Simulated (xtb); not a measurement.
# A xtb job on TaH3SO3 (SMILES [OH][Ta]([OH])([OH])=[S])

Aim: charged excitations of TaH3SO3.

The results are computed with xtb 6.7.1.

8 further runs of the same task are left out: 2 that didn't finish, 6 set aside as unsound or not needed.

**1. The molecule**

The species is TaH3SO3 (8 atoms), meant as a singlet with charge 0. As SMILES, `[OH][Ta]([OH])([OH])=[S]`. All atoms were displaced at random from a relaxed shape.

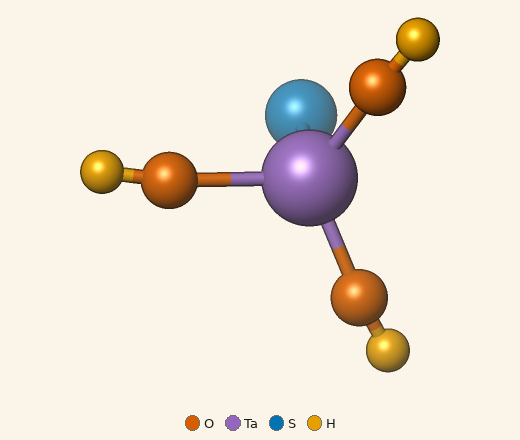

Viewed from a chosen angle; oxygen orange, tantalum purple, sulfur blue, hydrogen amber.

**2. The input as written**

File xtb.inp:

```
$chrg 0
$spin 0
$scc
   maxiterations=60
$end
```

File geom.xyz:

```xyz
8
H3O3STa
O     -0.94186     1.57306    -0.08963
Ta     0.05694    -0.10118    -0.02298
O      1.06703    -0.33264     1.40171
O     -0.87066    -1.47069    -0.68477
Q      1.57902     0.38310    -1.57867
H     -1.28927     2.43641    -0.12302
H      1.67092    -0.50827     2.06734
H     -1.13577    -2.15548    -1.17201
```

Command:

```bash
$ xtb geom.xyz --alpb phenol reference --input xtb.inp --vomega --gfn 2 --parallel 1 > geom.out
```

The log of the run:

```text
* xtb version 6.7.1
########################################################################
[ERROR] Program stopped due to fatal error
-2- reading geometry input 'geom.xyz' failed
-1- Error: Cannot map symbol to atomic number
 --> geom.xyz:7:1
  |
7 | Q      1.57902     0.38310    -1.57867
  | ^ unknown element
  |
########################################################################
```

Standard error:

```text
ERROR STOP
Error termination. Backtrace:
abnormal termination of xtb
```

Wall time 0.063 s (1 thread of Intel Xeon Platinum 8259CL at 2.50GHz (Skylake/Cascade Lake), shared host).

**3. What went wrong**

The input was rejected.

The log says `| ^ unknown element`. The fault: the input names an element that the program doesn't know.
